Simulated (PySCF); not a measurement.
**CH₇NPSi₄ (SMILES N#C[SiH]1[SiH2][Si](P)[SiH2]1) (doublet): density, localisation and related maps**

```xyz
14

N    -3.9728    1.1325   -0.7635
C    -3.0991    0.4757   -0.4133
Si   -1.6218   -0.5183    0.1198
Si   -0.0354   -0.5934   -1.6204
Si    1.3927    0.7173   -0.2086
P     3.0945   -0.5955    0.4521
Si   -0.2411    0.7489    1.5471
H    -2.2585   -1.7517    0.5988
H    -0.4236    0.0902   -2.8590
H     0.3046   -1.9516   -2.0640
H     3.8572   -0.3889   -0.6801
H     3.7575    0.3985    1.1435
H    -0.7330    2.0949    1.8595
H    -0.0218    0.1410    2.8659
```

Geometry: GFN2-xTB.

Method: UKS B3LYP, pcH-1 on C H N P Si, non-relativistic, mean-field spin-orbit, GIAO in PySCF.

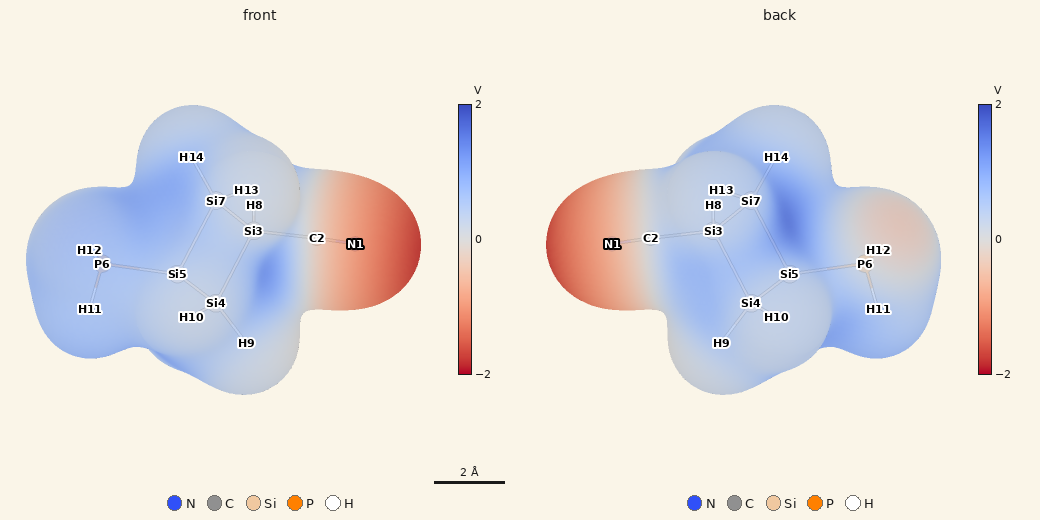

Figure 1. The molecular electrostatic potential painted on the density surface at 0.001 e/bohr³, seen from the front and from behind; red is negative and blue positive.

### Where is the surface potential most negative and most positive?

The most negative region (about −1.7 V) lies over N1, the most positive (about +1.4 V) over Si3, Si4 and Si7. N1 is a likely acceptor of a hydrogen bond.

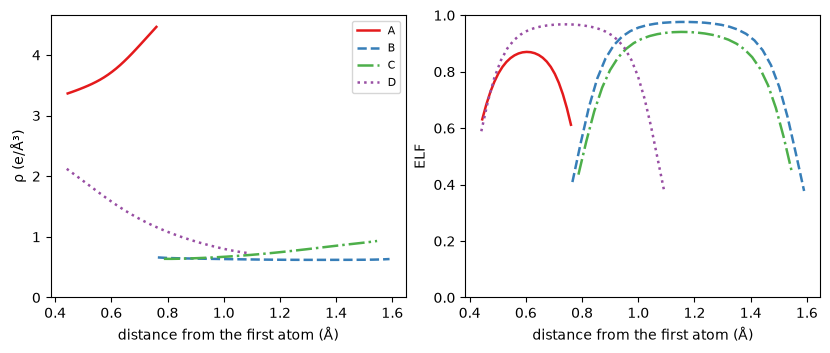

Figure 2. Total electron density and electron localisation function along straight lines between neighbouring atoms. The curves leave out the atomic cores.

### Which curve belongs to which contact (C–N, C–Si, Si–P and Si–Si)? The first atom named is at distance zero.

Curve A: C–N (1.15 Å): the density is about 3.6 e/Å³ at the midpoint; the ELF peaks at about 0.85 between the atoms (a short, multiple covalent bond). Curve B: Si–Si (2.36 Å): ρ at the midpoint is about 0.62 e/Å³; the ELF peaks at about 1 between the atoms, as expected for a covalent bond. Curve C: Si–P (2.25 Å): ρ is about 0.71 e/Å³ halfway, with its minimum of 0.64 e/Å³ about 0.8 Å from Si; the ELF peaks at about 0.95 between the atoms, as expected for localised, covalent bonding. Curve D: C–Si (1.86 Å): the density is about 0.88 e/Å³ at the midpoint; the ELF peaks at about 0.95 between the atoms: localised, covalent bonding.

Cost: the PySCF run behind this (14 atoms in its input) took 2.5 min of wall time on one thread of Arm Neoverse V1, with a peak memory of 1.1 GiB. The host was shared with other jobs, which can slow a run.
